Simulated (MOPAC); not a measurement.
**Optimise calculation, with input and output: B2H4SO**

B2H4SO, SMILES OBBS, set up with PM6-D3H4, closed shell, dispersion D3H4, COSMO solvent benzene (MOPAC 23.2.5).

The geometry comes from this level: GFN2-xTB.

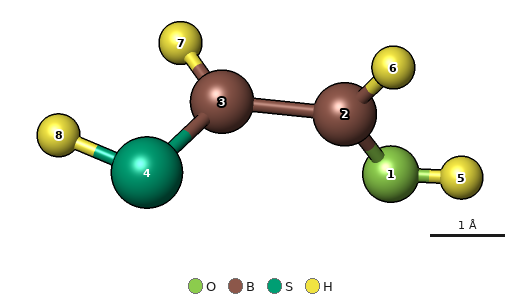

*The structure (ball-and-stick view, seen at a tilt; atoms are numbered from 1 in the order of the input).*

Bond lengths as drawn: B–B 1.67 Å, B–H 1.17 to 1.20 Å, B–O 1.34 Å, B–S 1.77 Å, H–O 0.96 Å and H–S 1.33 Å.

The input (b2h4os.mop):
```
GNORM=0.1 ITRY=62 EPS=2.27 CYCLES=30 PM6-D3H4 AUX(PRECISION=6) T=10M THREADS=1
O     0.000000  0    0.000000  0    0.000000  0   0   0   0
B     1.338476  1    0.000000  0    0.000000  0   1   0   0
B     1.673166  1  121.689940  1    0.000000  0   2   1   0
S     1.771984  1  121.046150  1   95.015040  1   3   2   1
H     0.958471  1  117.991390  1  179.119920  1   1   2   3
H     1.196343  1  118.703290  1    0.486160  1   2   1   5
H     1.173596  1  123.177630  1   89.553410  1   3   2   6
H     1.334173  1   99.933290  1    1.077670  1   4   3   7
```

Command:
```bash
mopac b2h4os.mop
```

Log:
```
MOPAC v23.2.5
ATOM NUMBER  2 IS ILL-DEFINED

           Connectivity of atom  2: NA= 3, NB= 0, NC= 0

           NA is defined using internal coordinates

  GEOMETRY READ IN

GNORM=0.1 ITRY=62 EPS=2.27 CYCLES=30 PM6-D3H4 AUX(PRECISION=6) T=10M THREADS=1
 O     0.000000  0    0.000000  0    0.000000  0   0   0   0
 B     1.338476  1    0.000000  0    0.000000  0   1   0   0

           GNORM=0.1 ITRY=62 EPS=2.27 CYCLES=30 PM6-D3H4 AUX(PRECISION=6) T=10M THREADS=1
```

Outcome:

| quantity | value |
| --- | --- |
| outcome | refused by the program |
| hardware | 1 thread of Intel Xeon (Granite Rapids), 64 GiB of memory available, shared host |

Some settings of this run were drawn to be unusual or wrong. The program refused the input.

The MOPAC run behind this (8 atoms in its input) lasted 0.02 s of wall time on one thread of Intel Xeon 6975P-C (Granite Rapids). The machine was shared with other jobs, which can slow a run.
